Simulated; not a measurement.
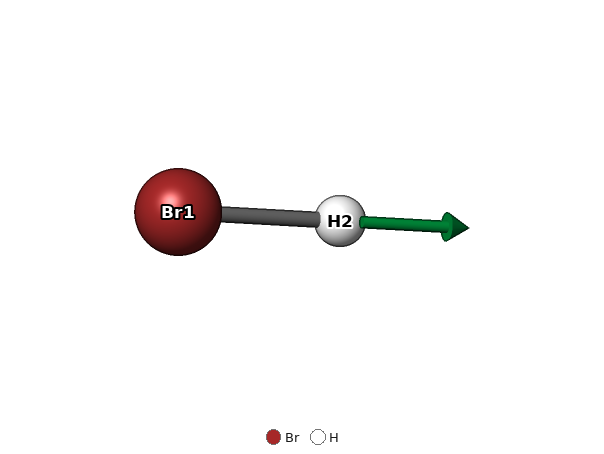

The arrows show one normal mode. Harmonic vibrations computed with RKS PBE0-D4/def2-TZVP at a stationary point of the same level.

What kind of motion is it?

Mostly Br–H stretching.

At what wavenumber does it lie?

2668 cm⁻¹; it is mode 1 of 1 counted from the lowest.

A run of the PBE0-D4/def2-TZVP vibrational analysis behind this (2 atoms in its input) needed 1.1 s (wall time) on 4 threads of AMD EPYC 9R45. The host was shared with other jobs. The program was a development build.
